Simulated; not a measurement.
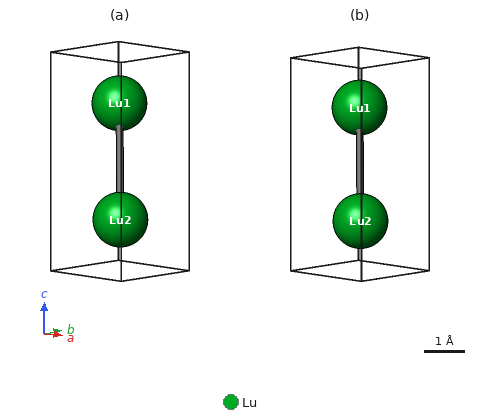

The structure of crystalline Lu (built on the hcp type) (coarse preliminary run) before (left) and after (right) a relaxation, at one scale.

The picture is a ball-and-stick view of the cell of the calculation, seen from a free direction.

Computed with DFT PBE, scalar-relativistic, plane waves, PAW. Settings: plane-wave cutoff 600 eV; k-point mesh 6 × 6 × 4; occupations gaussian; smearing width 0.05 eV; no spin polarisation; cell and atoms relaxed; force threshold 0.03 eV/Å; at most 60 steps.

**What changed between the two?**

No atom moves by more than 0.005 Å relative to the cell. The volume changes by −2.4 %, with a = b 3.510 → 3.514 Å (+0.1 %), c 5.563 → 5.417 Å (−2.6 %). Some distances before and after: Lu1–Lu2 3.442 → 3.384 Å. The space group stays P6_3/mmc (No. 194). After 1 accepted move (2 points after the start) the energy has fallen by 5.8 meV per atom. All forces vanish by symmetry, so only the cell relaxes. The pressure goes from −0.97 to 0.15 GPa. The SCF was repeated once at an unchanged geometry on a basis and grid sized afresh for the cell, which shifted the energy by less than 0.05 meV per atom at most. The run took roughly 12 core-seconds on a shared host.
